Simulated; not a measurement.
The uranium ion U⁷⁸⁺ in the configuration [Ne] 3s2 3p2. Method: scalar-relativistic Kohn-Sham, PBE, spin-unpolarised, spherical densities, finite nucleus; computed with the in-house radial solver.

```
Z 92
configuration [Ne] 3s2 3p2
relativity scalar-relativistic
functional pbe,pbe
spin unpolarised
nucleus finite rms 5.8571 fm
c 137.035999084
```

Wanted: the number of electrons inside radius r (solid) and the radial density 4πr²ρ (dashed).

The count levels off at 14 electrons. Half of them lie within 0.0549 bohr, 90 % within 0.157 bohr and 99 % within 0.237 bohr. The radial density has a minimum at 0.0185 bohr, where the count stands at 1.9; this parts the shells that the density resolves.

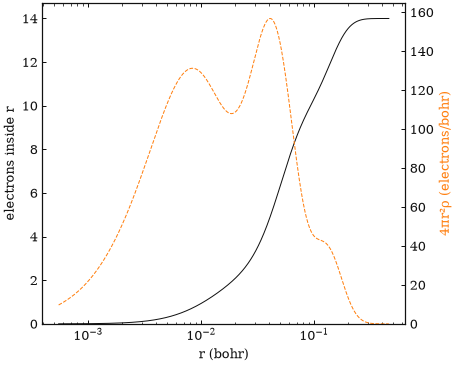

Time and hardware: the run behind this needed 0.05 s of wall time on one thread (processor not recorded).
